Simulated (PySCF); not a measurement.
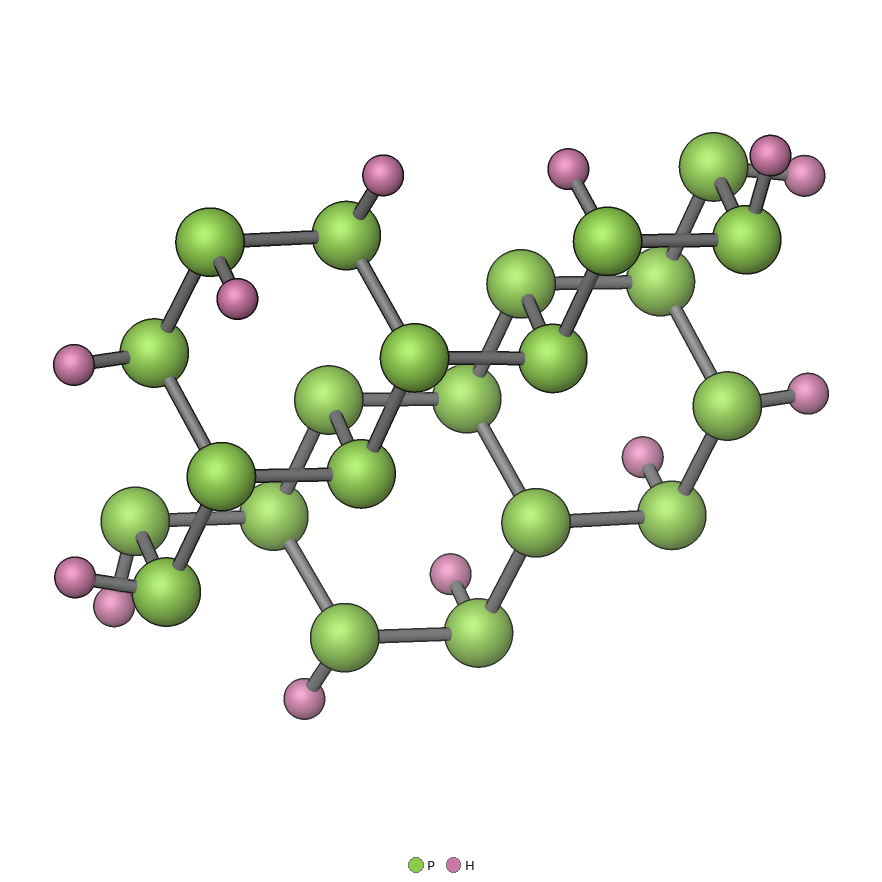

The computed structure is the end point of a GFN2-xTB optimisation. No frequency run is at hand to confirm it as a minimum. Method: CAM-B3LYP/def2-SVP, gas phase (PySCF 2.14.0). Excitations: vertical, linear response.

> Give the lowest vertical singlet excitation at this level.

3.74 eV.

> Estimate the mean static polarisability.

491.7 bohr³.

> Estimate the dipole moment.

0.63 D.

> Estimate the HOMO–LUMO gap.

6.12 eV.

The geometry is semi-empirical. Around P such bond lengths and angles can be off by a tenth of an ångström or more and by several degrees, and values that hang on the shape move with them.

The TDDFT CAM-B3LYP/def2-SVP run behind this (34 atoms in its input) took 7.3 min on 4 threads of Arm Neoverse N1, with a peak memory of 3 GiB. The host was shared, so the time is rough.
